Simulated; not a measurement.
```xyz
7

C     0.0000    0.0000   -0.0454
C     0.0000    0.0000   -1.2843
Be    0.0000    0.0000    1.5973
Be    0.0000    0.0000   -2.9248
O     0.0000    0.0000    2.9819
H     0.0000    0.0000   -4.2558
H     0.0000    0.0000    3.9310
```

Geometry: r2SCAN-D4/def2-SVP.

Theory: isolated molecule in a Gaussian basis; Kohn-Sham density functional theory, functional PBE0.

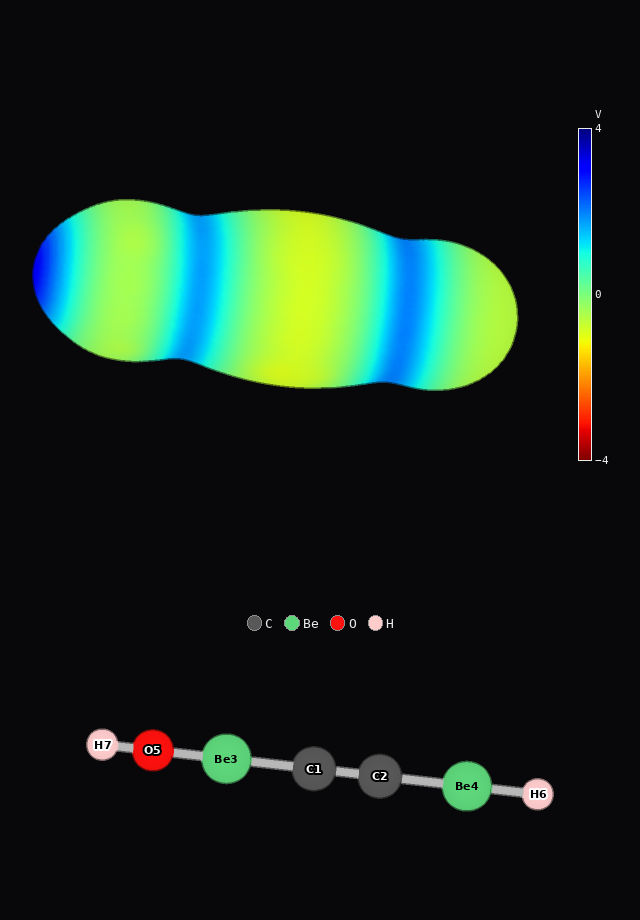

C2H2Be2O (SMILES [BeH][C]#[C][Be][OH]). The molecular electrostatic potential painted on the density surface at 0.002 e/bohr³, seen at a tilt; red is negative and blue positive. The bare structure is drawn below in the same view.

Question: Where is the surface potential most negative and most positive?

Answer: The most negative region (about −0.9 V) lies over C1 and C2, the most positive (about +3.0 V) over H7.

Question: What dipole moment does the calculation give?

Answer: Its dipole moment is 2.13 D.

The run behind this (7 atoms in its input) took 10 s of wall time on one thread of Arm Neoverse N1. The command was `dft run input.yaml --threads 1 --pin off --max-ram 2610MiB --events-out events.jsonl --progress --plain --runs-dir runs`. The host was shared, so the time is rough. The program was a development build.
